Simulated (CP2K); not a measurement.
# CF (SMILES [C]F) at PM6

What is the vertical doublet–quartet gap of CF at PM6? 

The results are computed with CP2K 2026.2.

6 further runs of the same task are left out: 3 that didn't finish, 3 set aside as unsound or not needed.

### 1 The molecule

The species is CF (2 atoms), meant as a doublet with charge 0. As SMILES, `[C]F`. The shape is that of a PBE0-D4/def2-TZVP optimisation.

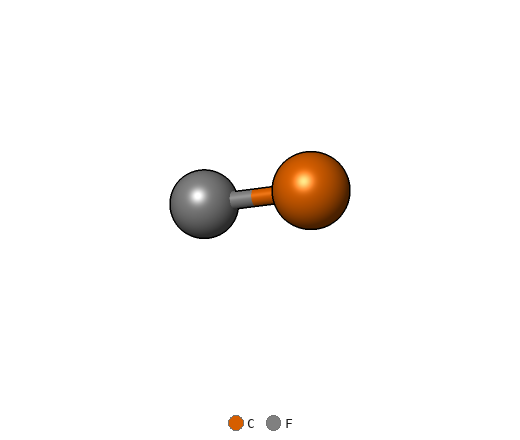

Viewed from a chosen angle; carbon orange, fluorine grey.

### 2 The energy at PM6

The input, molecule.xyz:

```xyz
2

C      0.000000     0.000000     0.003080
F      0.000000     0.000000     1.271320
```

The input, gas.inp:

```
&GLOBAL
   PROJECT gas
   RUN_TYPE ENERGY
   PRINT_LEVEL MEDIUM
&END GLOBAL

&FORCE_EVAL
   METHOD QS
   &DFT
      CHARGE 0
      MULTIPLICITY 2
      LSD T
      &QS
         METHOD PM6
         EPS_DEFAULT 1.0E-10
         &SE
            &COULOMB
               CUTOFF [angstrom] 50
               RC_RANGE [angstrom] 0
            &END COULOMB
            &EXCHANGE
               CUTOFF [angstrom] 50
               RC_RANGE [angstrom] 0
            &END EXCHANGE
         &END SE
      &END QS
      &POISSON
         PERIODIC NONE
         POISSON_SOLVER ANALYTIC
      &END POISSON
      &SCF
         SCF_GUESS ATOMIC
         EPS_SCF 1.0E-06
         MAX_SCF 100
         ADDED_MOS 8
         &DIAGONALIZATION
            ALGORITHM STANDARD
         &END DIAGONALIZATION
         &MIXING
            METHOD DIRECT_P_MIXING
            ALPHA 0.4
         &END MIXING
      &END SCF
      &PRINT
         &MOMENTS
            PERIODIC F
            REFERENCE COM
            MAX_MOMENT 1
         &END MOMENTS
         &MO ON
            ENERGIES T
            OCCUPATION_NUMBERS T
            NDIGITS 6
            &EACH
               QS_SCF 0
            &END EACH
            ADD_LAST NUMERIC
         &END MO
         &HIRSHFELD OFF
         &END HIRSHFELD
      &END PRINT
   &END DFT
   &SUBSYS
      &CELL
         ABC [angstrom] 12 12 13.3
         PERIODIC NONE
      &END CELL
      &TOPOLOGY
         COORD_FILE_NAME molecule.xyz
         COORD_FILE_FORMAT XYZ
         &CENTER_COORDINATES
         &END CENTER_COORDINATES
      &END TOPOLOGY
   &END SUBSYS
&END FORCE_EVAL
```

Started as:

```
$ OMP_NUM_THREADS=1 cp2k.psmp -i gas.inp > gas.out 2>&1
```

Output:

```text
CP2K| version string:                                       CP2K version 2026.2
[...]
 GLOBAL| Method name                                                        CP2K
[...]
 GLOBAL| Run type                                                         ENERGY
[...]
 *** WARNING in qs_environment.F:2191 :: More ADDED_MOs requested for beta ***
 *** spin than available.                                                  ***
 *** WARNING in qs_environment.F:2210 :: More added MOs requested than     ***
 *** available. The full set of unoccupied MOs will be used. Use           ***
 *** 'ADDED_MOS -1' to always use all available MOs and to get rid of this ***
[...]
                             - Atoms:                                          2
[...]
                             - Spherical basis functions:                      8
[...]
 Number of electrons:                                                          6
[...]
     1 P_Mix/Diag. 0.40E+00    0.0     0.50000000       -20.1027611473 -2.01E+01
[...]
    15 DIIS/Diag.  0.32E-06    0.0     0.00000024       -21.6637215692 -2.29E-12
  *** SCF run converged in    15 steps ***
  Core-core repulsion energy [eV]:                            246.92279291048627
  Core Hamiltonian energy [eV]:                              -982.69348910285714
  Two-electron integral energy [eV]:                          292.54170562495750
  Electronic energy [eV]:                                    -836.42263629037836
  Total energy [eV]:                                         -589.49984337989201
  Atomic reference energy [eV]:                               591.58880305051935
  Heat of formation [kcal/mol]:                                48.17255822011163
[...]
 SE_DIPOLE| Moment [Debye]          0.00000000      -0.00000000      -0.01744555
 SE_DIPOLE| Derivative [a.u.]       0.00000000       0.00000000       0.00000000
 ENERGY| Total FORCE_EVAL ( QS ) energy [hartree]            -21.663721569157104
[...]
```

It took 0.24 s on 1 thread of Arm Neoverse V2, shared host.

### 3 The quartet, same level

molecule.xyz is that of step 2.

The input, qs.inp:

```
&GLOBAL
 PROJECT_NAME qs
 RUN_TYPE ENERGY
 PRINT_LEVEL MEDIUM
&END GLOBAL

&FORCE_EVAL
 METHOD QUICKSTEP
 &DFT
  MULTIPLICITY 4
  SPIN_POLARIZED T
  ! Quickstep
  &QS
   METHOD PM6
   EPS_DEFAULT 1.0E-10
   &SE
    &COULOMB
     CUTOFF [angstrom] 50
     RC_RANGE [angstrom] 0
    &END COULOMB
    &EXCHANGE
     CUTOFF [angstrom] 50
     RC_RANGE [angstrom] 0
    &END EXCHANGE
   &END SE
  &END QS
  &POISSON
   PERIODIC NONE
   POISSON_SOLVER ANALYTIC
  &END POISSON
  &SCF
   SCF_GUESS ATOMIC
   EPS_SCF 1.0E-06
   MAX_SCF 100
   ADDED_MOS 8
   &DIAGONALIZATION
    ALGORITHM STANDARD
   &END DIAGONALIZATION
   &MIXING
    METHOD DIRECT_P_MIXING
    ALPHA 0.4
   &END MIXING
  &END SCF
  &PRINT
   &MOMENTS
    PERIODIC F
    REFERENCE COM
    MAX_MOMENT 1
   &END MOMENTS
   &MO ON
    ENERGIES T
    OCCUPATION_NUMBERS T
    NDIGITS 6
    &EACH
     QS_SCF 0
    &END EACH
    ADD_LAST NUMERIC
   &END MO
   &HIRSHFELD OFF
   &END HIRSHFELD
  &END PRINT
 &END DFT
 ! structure
 &SUBSYS
  &CELL
   ABC 12 12 13.3
   PERIODIC NONE
  &END CELL
  &TOPOLOGY
   COORD_FILE_NAME molecule.xyz
   COORD_FILE_FORMAT XYZ
   &CENTER_COORDINATES
   &END CENTER_COORDINATES
  &END TOPOLOGY
 &END SUBSYS
&END FORCE_EVAL
```

Started as:

```
$ OMP_NUM_THREADS=1 cp2k.psmp -i qs.inp > qs.out 2>&1
```

Output:

```text
CP2K| version string:                                       CP2K version 2026.2
[...]
 GLOBAL| Method name                                                        CP2K
[...]
 GLOBAL| Run type                                                         ENERGY
[...]
 *** WARNING in qs_environment.F:2191 :: More ADDED_MOs requested for beta ***
 *** spin than available.                                                  ***
 *** WARNING in qs_environment.F:2210 :: More added MOs requested than     ***
 *** available. The full set of unoccupied MOs will be used. Use           ***
 *** 'ADDED_MOS -1' to always use all available MOs and to get rid of this ***
[...]
                             - Atoms:                                          2
[...]
                             - Spherical basis functions:                      8
[...]
 Number of electrons:                                                          7
[...]
     1 P_Mix/Diag. 0.40E+00    0.0     0.50000000       -20.1027611473 -2.01E+01
[...]
    15 DIIS/Diag.  0.52E-06    0.0     0.00000078       -21.5663990137 -1.74E-10
  *** SCF run converged in    15 steps ***
  Core-core repulsion energy [eV]:                            246.92279291048627
  Core Hamiltonian energy [eV]:                              -963.64425413394304
  Two-electron integral energy [eV]:                          259.73979851537484
  Electronic energy [eV]:                                    -833.77435487625553
  Total energy [eV]:                                         -586.85156196576929
  Atomic reference energy [eV]:                               591.58880305051935
  Heat of formation [kcal/mol]:                               109.24338328145001
[...]
 SE_DIPOLE| Moment [Debye]          0.00000000      -0.00000000       0.27140202
 SE_DIPOLE| Derivative [a.u.]       0.00000000       0.00000000       0.00000000
 ENERGY| Total FORCE_EVAL ( QS ) energy [hartree]            -21.566399013711813
[...]
```

It took 0.24 s on 1 thread of Arm Neoverse V2, shared host.

### 4 Outcome

At PM6:

| quantity | value |
| --- | --- |
| doublet: total energy | -21.66372 Eh |
| doublet: dipole moment | 0.02 D |
| doublet: HOMO energy (highest over α and β) | -8.71 eV |
| doublet: LUMO energy (lowest over α and β) | 0.06 eV |
| doublet: heat of formation | 48.2 kcal/mol |
| quartet: total energy | -21.56640 Eh |
| quartet: dipole moment | 0.27 D |
| quartet: HOMO energy (highest over α and β) | -10.29 eV |
| quartet: LUMO energy (lowest over α and β) | -2.35 eV |
| quartet: heat of formation | 109.2 kcal/mol |
| vertical energy of the quartet above the doublet | 2.648 eV |

**Reading.** At this shape the quartet lies 2.65 eV (61 kcal/mol) above the doublet.
